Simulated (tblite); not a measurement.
## Frequency calculation, with input and output: C2H6NSi

C2H6NSi, multiplicity 2, computed with GFN2-xTB, U-SCC (tblite 0.8.0).

The geometry was optimised with GFN2-xTB.

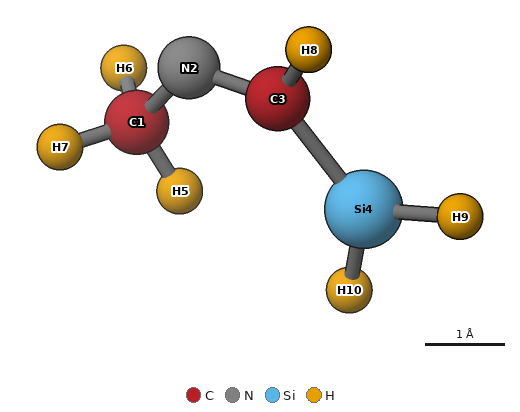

Figure 1. The structure as given in the input (ball-and-stick view, seen at a tilt; atoms are numbered from 1 in the order of the input).

Key numbers

```tsv
quantity	value
outcome	converged
total energy	−11.904539 hartree
basis functions	27
largest force	0.001 eV/Å
zero-point energy	0.071344 hartree
dipole moment	2.71 D
wavenumbers, lowest and highest	66 and 2978 cm⁻¹
hardware	1 thread of Intel Xeon @ 2.50GHz (Skylake/Cascade Lake), 189 GiB of memory available, shared host
wall time	2.2 s
peak memory	0.067 GiB
```

Input file (job.py)
```python
import json
import numpy as np
from tblite.interface import Calculator
from tblite.interface import symbols_to_numbers
from ase.data import atomic_masses

symbols = list(map(str, np.loadtxt("molecule.xyz", skiprows=2, usecols=0, dtype=str, ndmin=1)))
numbers = np.array(symbols_to_numbers(symbols))
positions = np.loadtxt("molecule.xyz", skiprows=2, usecols=(1, 2, 3), ndmin=2) / 0.5291772

tb = Calculator("GFN2-xTB", numbers, positions, charge=0, uhf=1)
tb.set("verbosity", 0)
tb.set("accuracy", 0.01)
tb.add("spin-polarization", 1.0)
wfn = tb.singlepoint()
h = 0.005  # bohr
n = positions.size
H, D = np.zeros((n, n)), np.zeros((n, 3))
for a in range(n):
    g, d = [], []
    for sign in (1, -1):
        x = positions.ravel().copy()
        x[a] += sign * h
        tb.update(x.reshape(-1, 3))
        y = tb.singlepoint()
        g.append(y.get('gradient').ravel())
        d.append(y.get('dipole'))
    H[a], D[a] = (g[0] - g[1]) / (2 * h), (d[0] - d[1]) / (2 * h)
mass = np.repeat(atomic_masses[numbers], 3)
H = (H + H.T) / 2 / np.sqrt(np.outer(mass, mass))
# project out translations and rotations
com = positions - atomic_masses[numbers] @ positions / atomic_masses[numbers].sum()
T = [np.tile(v, len(numbers)) for v in np.eye(3)] + [np.cross(com, v).ravel() for v in np.eye(3)]
U, sv, _ = np.linalg.svd((np.array(T) * np.sqrt(mass)).T)
Q = U[:, (sv > 1e-3 * sv.max()).sum():]
w, V = np.linalg.eigh(Q.T @ H @ Q)
freq = np.sign(w) * np.sqrt(np.abs(w)) * 5140.487
inten = (((Q @ V).T / np.sqrt(mass)) @ D) ** 2
inten = inten.sum(axis=1) * 974.88
print(f"E = {wfn.get('energy'):.8f} Eh, max gradient {np.abs(wfn.get('gradient')).max():.2e} Eh/bohr")
print("mode   frequency/cm^-1   IR/(km/mol)")
for i, (v, s) in enumerate(zip(freq, inten), 1):
    print(f"{i:4d} {v:14.2f} {s:14.3f}")
zpe = freq[freq > 0].sum() / 2 / 219474.63
print(f"imaginary modes: {(freq < -10).sum()}, zero-point energy {zpe:.6f} Eh = {zpe * 627.5095:.4f} kcal/mol")
out = {k: np.asarray(wfn.get(k)).tolist() for k in ("energy", "gradient", "charges", "dipole", "orbital-energies", "orbital-occupations")}
out.update(symbols=symbols, positions=(positions * 0.529177210903).tolist(), frequencies=freq.tolist(), intensities=inten.tolist(), zpe=zpe)
json.dump(out, open("results.json", "w"))
```

File molecule.xyz
```
10
start geometry
C     -1.009364     0.630661    -1.027662
N     -1.083883    -0.601574    -0.318688
C     -0.158024    -0.958851     0.488181
Si     1.426325    -0.172235     1.010886
H     -0.102686     1.214280    -0.810319
H     -1.889145     1.228340    -0.778157
H     -1.050950     0.417912    -2.098374
H     -0.344571    -1.923256     0.961585
H      2.206483    -0.928535     1.970366
H      2.005816     1.093240     0.602181
```

Command:
```bash
python job.py
```

Log
```
E = -11.90453910 Eh, max gradient 1.61e-05 Eh/bohr
mode   frequency/cm^-1   IR/(km/mol)
   1          65.85          1.198
   2         195.99          0.335
   3         223.39          0.690
   4         235.84          1.793
   5         362.73          7.218
   6         412.38         30.770
   7         596.35         49.078
   8         758.24        112.026
   9         784.59          0.577
  10         800.77         70.518
  11        1015.88         78.064
  12        1082.96          0.137
  13        1112.22          2.180
  14        1300.10         29.621
  15        1384.22         20.542
  16        1453.16          0.028
  17        1472.20          4.167
  18        1569.51        313.025
  19        2367.44        222.403
  20        2383.02        304.246
  21        2860.91         79.073
  22        2944.42         48.766
  23        2956.44         22.994
  24        2977.97         42.681
imaginary modes: 0, zero-point energy 0.071344 Eh = 44.7693 kcal/mol
```

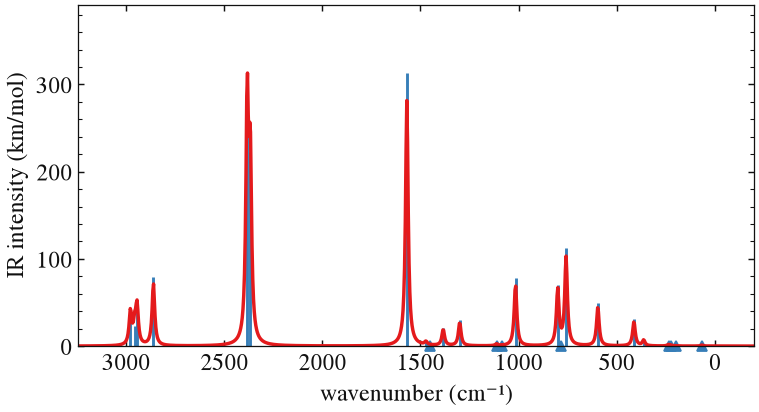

Figure 2. Harmonic infrared spectrum, unscaled: sticks (degenerate modes added up, dark ones marked on the axis) with a Lorentzian envelope of 16 cm⁻¹ full width, scaled to the tallest stick. 24 modes from 66 to 2978 cm⁻¹, none imaginary. The strongest line is at 1570 cm⁻¹ (313 km/mol).
